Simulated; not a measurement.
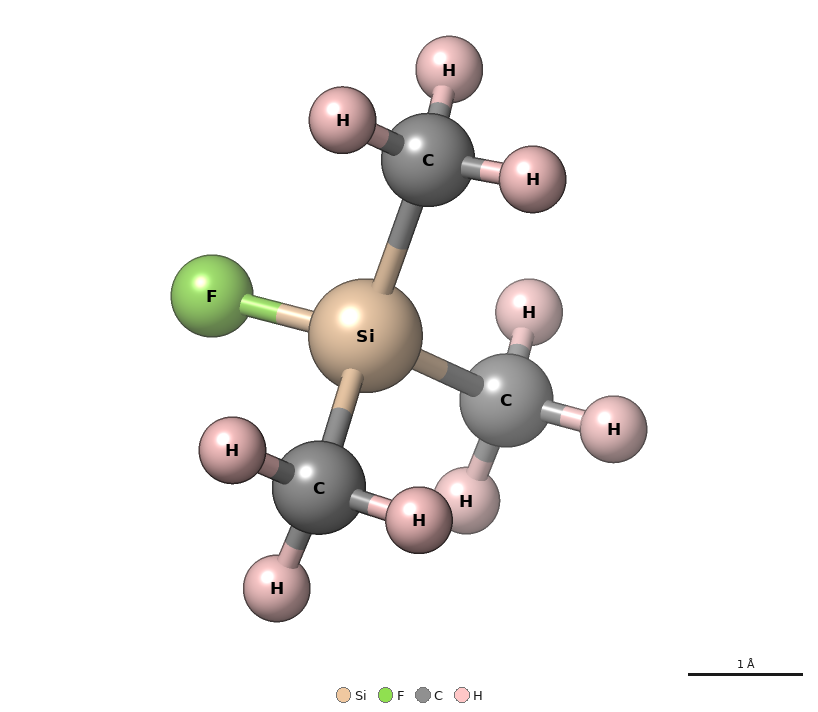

Depth is shown by fading: the farther an atom, the more it takes the colour of the background. The computed structure is the end point of a PBE0-D4/def2-TZVP optimisation. Masses are those of the most abundant isotopes; constants are for the rigid equilibrium geometry.

Classify the rotor and give the rotational constants (MHz).

An oblate symmetric top (C3v): A = B = 3394, C = 3144 MHz.

The PBE0-D4/def2-TZVP relaxation behind this (14 atoms in its input) needed 4.5 s (wall time) on one NVIDIA H100 GPU, with 11 threads of AMD EPYC 7R13. The host was shared, and the program was a development build.
